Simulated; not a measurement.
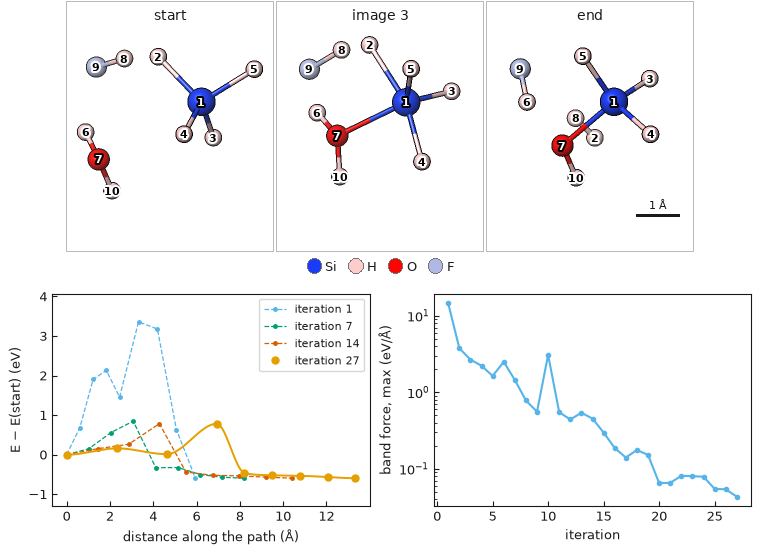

A search for the minimum-energy path of SiH7OF by the nudged elastic band. Images are numbered from 0 (start) to 8 (end). The plot follows the band through its iterations. The picture is a ball-and-stick view, seen at a tilt.

Computed with RKS PBE-D4/def2-SVP. Run with 7 movable images; climbing image; force threshold 0.05 eV/Å; iteration limit 60; starting path through a guess of the saddle point.

### Judge this run.

The run is converged, with reservations. The band converged in 27 iterations. The largest component of the band force went from 15 to 0.043 eV/Å. The climbing image converged on the top of the path. Its vibrational analysis gives one imaginary mode (739i cm⁻¹), as a transition state must have. The first iteration put the highest image at 3.36 eV. The energy climbs by 0.78 eV to image 3 and then falls by 1.37 eV, so the end point sits at −0.59 eV. The profile has 2 maxima (images 1, 3) with a dip at image 2 (+0.01 eV), so the process runs in steps.

Cost: 3.3 min on 2 threads of Arm Neoverse V1, with other jobs on the host, peak memory 0.14 GiB.
